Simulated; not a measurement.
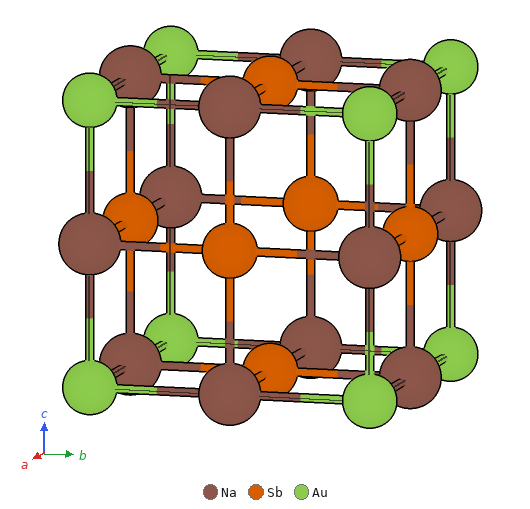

The crystal in a ball-and-stick representation, seen slightly off an axis. The edges of the conventional unit cell are marked. Cell: a = 5.99 Å, b = 5.99 Å, c = 5.99 Å, α = 90.00°, β = 90.00°, γ = 90.00°.

It derives from a structure type filled with these elements by a generator (whether the compound takes this form wasn't checked). Earlier steps of the study may have refined or changed the cell and positions. The program was used for an electronic-structure calculation on it.

Q: Notes on the structure:

A: The compound is Na3Sb3Au. It is primitive cubic, space group Pm-3m (No. 221). In the cell are 3 Na, 3 Sb, 1 Au, which makes 1 formula unit. Na sits among four Sb and two Au in an octahedral arrangement (about 3.0 Å to Sb, 3.0 Å to Au). Sb bonds to four Na in a square planar arrangement at about 3.0 Å. Each Au has six Na in an octahedral arrangement at about 3.0 Å. The bonds build a three-dimensional framework.

Computational set-up: DFT PBE, scalar-relativistic, plane waves, PAW, plane-wave cutoff 420 eV, the zone sampled with 6×6×6 points, Gaussian smearing of 0.1 eV, no spin polarisation.

Q: Metal or not?

A: A metal: bands cross the Fermi level.

Q: Predict the Bader charges.

A: Na +0.76 e; Sb -0.48 e; Au -0.84 e.

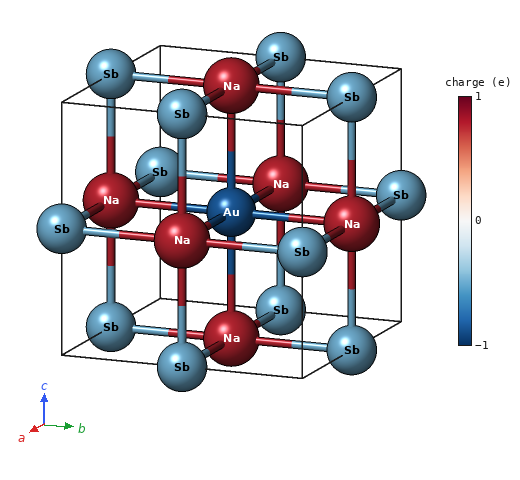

The atoms coloured by those charges. The run's cell of 7 atoms is drawn, so axes and origin can differ from the first picture.

Q: Has the structure come to rest?

A: Yes. All forces vanish to within 0.01 eV/Å. The pressure is 0.0 GPa, close to zero.

The PBE single point behind this (7 atoms in its input) needed 2.2 min on one thread of Intel Xeon Platinum 8259CL (Skylake/Cascade Lake), with a peak memory of 0.94 GiB. The command was `dft run input.yaml --threads 1 --pin off --max-ram 2048MiB --backend cpu --events-out ev --progress --plain --runs-dir out`. The host was shared with other jobs. The program was a development build.
